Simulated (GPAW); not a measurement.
# The band structure of RbH

A single layer of RbH with a hexagonal cell, flat, a = 4.612 Å in the plane. These bands were calculated in GPAW with the LDA functional (a plane-wave cutoff of 600 eV). Dots are the computed points. Zero is the top of the valence band.

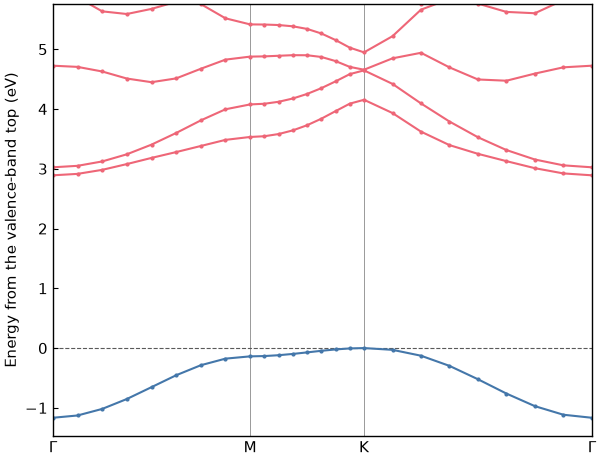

On the lines shown, the highest filled state is at K, the lowest empty one at Γ. The gap between them is 2.89 eV and indirect; the smallest vertical gap is 3.66 eV, between M and Γ (about 13 % of the way from M). The uppermost valence band stands alone and spans 1.2 eV. Gaps from LDA tend to fall short of measured ones, often by a third or more.

Measured cost of this study's runs, whether or not they are used above (GPAW, LDA, RbH, 2 atoms, cutoff 600 eV), all on 4 MPI ranks of Arm Neoverse V2, shared host:

| run | k-mesh | wall time |
| --- | --- | --- |
| SCF | 9×9×1 | 6.4 s |
| bands | – | 11 s |

Each time is that of one step. Some steps read the files of earlier runs, which need not all be listed here.
